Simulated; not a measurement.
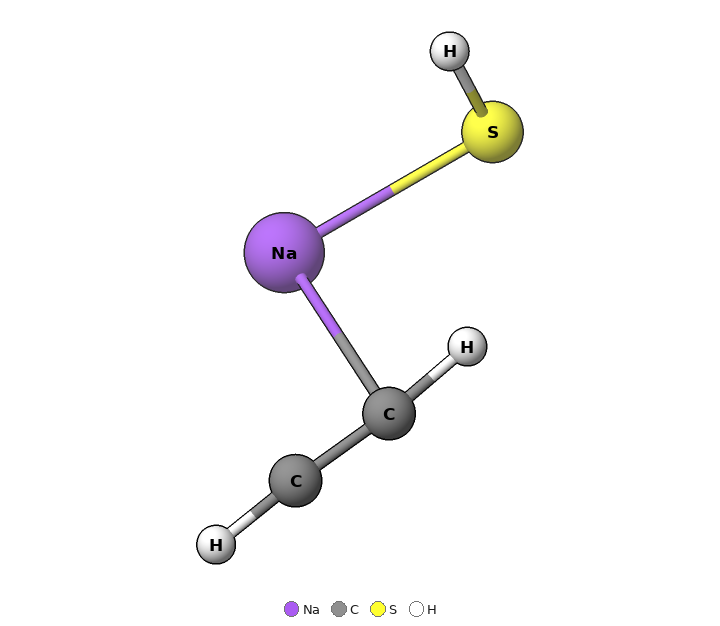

The picture shows a molecular structure as a ball-and-stick model. Every bond is drawn as one stick, whatever its order.

The computed structure is the end point of a PBE0-D4/def2-TZVP optimisation. No frequency run is at hand to confirm it as a minimum.

**Count the atoms of each element.**

C2H3NaS, 7 atoms: 2 carbon, 3 hydrogen, 1 sodium and 1 sulfur.

**How many sets of symmetry-equivalent atoms are there?**

7: 1 Na, 1 C, 1 C, 1 S, 1 H, 1 H, 1 H.

More results for the same structure follow; atom numbers are the same in all pictures, views and colours differ.

### Shape

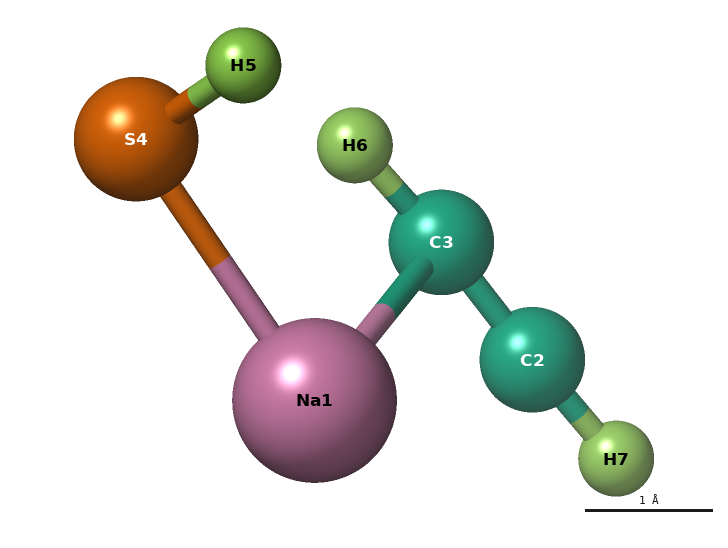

Numbered structure. No frequency run is at hand to confirm it as a minimum.

Give the bond lengths.

```csv
bond,length (Å)
Na1–C3,2.659
Na1–S4,2.520
C2–C3,1.203
C2–H7,1.066
C3–H6,1.080
S4–H5,1.344
```

### Dipole moment

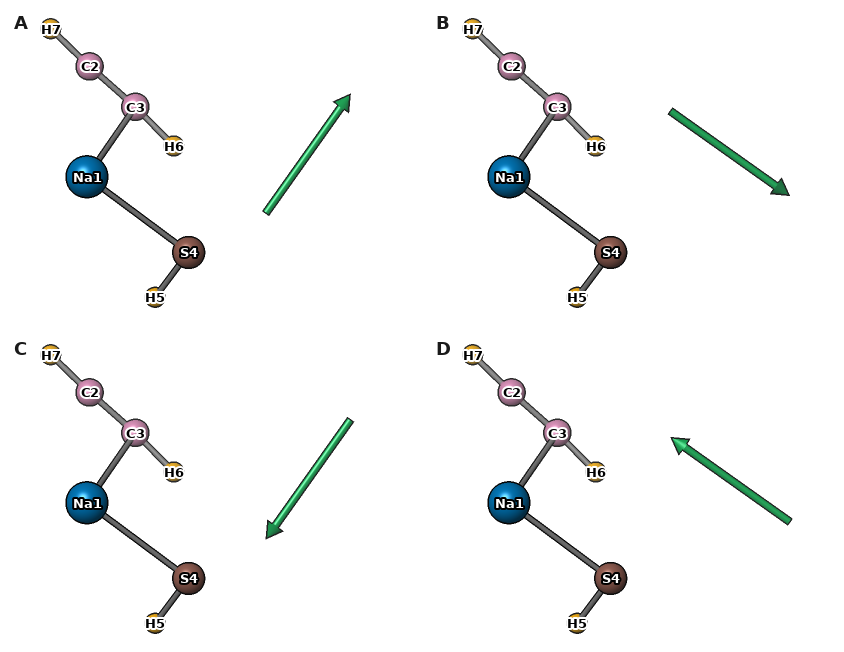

The same molecule four times, each with an arrow. No frequency run is at hand to confirm it as a minimum. Method: RKS PBE0-D4/def2-TZVP.

**Which arrow points along the dipole moment, from the negative to the positive end?**

D. The dipole moment is 8.17 D; it points from the side of S4, H5 to the side of H7 (the outermost atoms at the two ends).

### Electronic properties

No frequency run is at hand to confirm it as a minimum. Properties computed with RKS PBE0-D4/def2-TZVPP.

Computed properties:

- HOMO energy (Kohn–Sham orbital): −5.28 eV
- LUMO energy (Kohn–Sham orbital): −1.30 eV
- HOMO–LUMO gap: 3.98 eV
- dispersion correction: −9.7 kJ/mol

### Charges

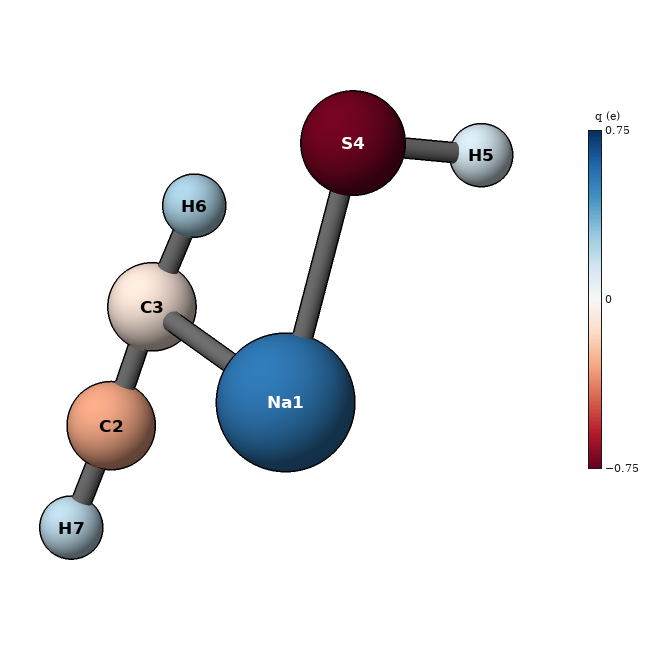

Atoms are coloured by their Mulliken charges. No frequency run is at hand to confirm it as a minimum. Properties computed with RKS PBE0-D4/def2-TZVP.

List the Mulliken charges.

```
atom  value (e)
 Na1       0.54
  C2      −0.29
  C3      −0.09
  S4      −0.72
  H5       0.13
  H6       0.24
  H7       0.20
```

Mulliken values depend strongly on the basis set and can even reverse the polarity of a bond.

Wall time of the runs with 7 atoms in the input: PBE0-D4/def2-TZVPP, 2.9 s; PBE0-D4/def2-TZVP, 32 s. They ran on 2 threads of Arm Neoverse V2. Launch command: `dft run in.yaml --threads 2 --pin off --events-out ev --progress --plain --max-ram 4352MiB`. Each time covers all that its run computed. The hosts were shared, so the times are rough. The program was a development build.
